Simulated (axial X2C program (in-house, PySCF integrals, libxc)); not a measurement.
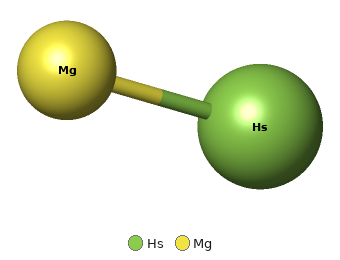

The molecule at the reference distance of 2.693 Å.

## Relativistic diatomic calculation, with input and output: HsMg⁻

System: HsMg⁻, single determinant with Ω = 3/2.
Method: TPSS, two-component X2C with atomic mean-field Coulomb and Gaunt terms, Hs dyall-av3z, Mg dyall-av3z (cores contracted) (axial X2C program (in-house, PySCF integrals, libxc)).

### Input
```
{"zs": [108, 12], "q": -1, "bas": ["dyall-av3z", "dyall-av3z"], "levels": ["PBE0", "HF", "r2SCAN0", "TPSS"], "cc": false, "r0": 2.73, "npts": 10, "nst": 2, "ntry": 6}
```

The line is the task of a batch: nuclear charges, charge, bases, the levels to run, a first guess of the distance and further settings. This report covers TPSS with spin-orbit coupling. The log is that of the reference distance 2.693 Å.

Launched within a batch (the task file carries these settings):
```bash
python <driver script> task.json out
```

### Output
```
two-component X2C + atomic mean field  TPSS
basis functions 307  fitting functions 1340  grid points 5082
iter        total energy     max residual
   1     -42975.785010059     6.09e-01
   2     -42975.784518120     1.09e-02
   3     -42975.702343343     3.53e-02
   4     -42975.776089517     1.75e-02
   5     -42975.788912646     2.16e-03
   6     -42975.788946826     1.74e-03
   7     -42975.789063082     5.15e-04
   8     -42975.789075234     8.20e-05
   9     -42975.789075586     5.16e-05
  10     -42975.789075764     9.36e-06
  11     -42975.789075778     2.72e-06
  12     -42975.789075779     1.56e-06
converged
one-electron -58374.78287429  Coulomb 15882.92176809  exact exchange 0.00000000  xc functional -683.99385462  nuclear repulsion 254.66530462  atomic mean-field constant -54.59941957
```

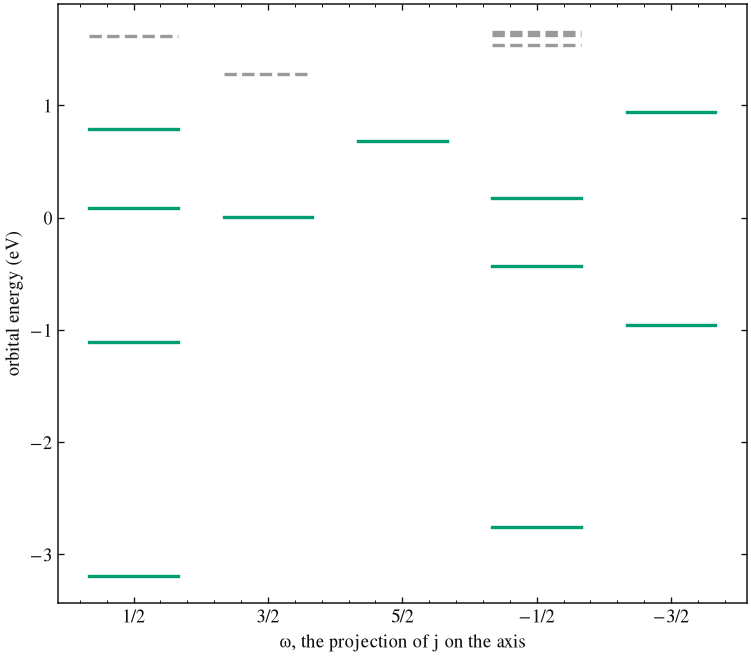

Orbital energies near the frontier at 2.69 Å, filled (solid) and empty (dashed). The highest filled spinor (−3/2; 84 % Hs d, 12 % Mg p) lies at 0.94 eV, the lowest empty one (3/2; 90 % Hs d, 7 % Mg p) at 1.28 eV. A filled level above zero is held only by the finite basis .

### Outcome

- outcome: not converged in a step after the SCF shown
- hardware: 1 thread of Arm Neoverse N1, 54 GiB of memory available, shared host
- wall time: 2.5 s

### Diagnosis

The SCF whose log is shown converged, but a later step did not. The run therefore gave no full result.
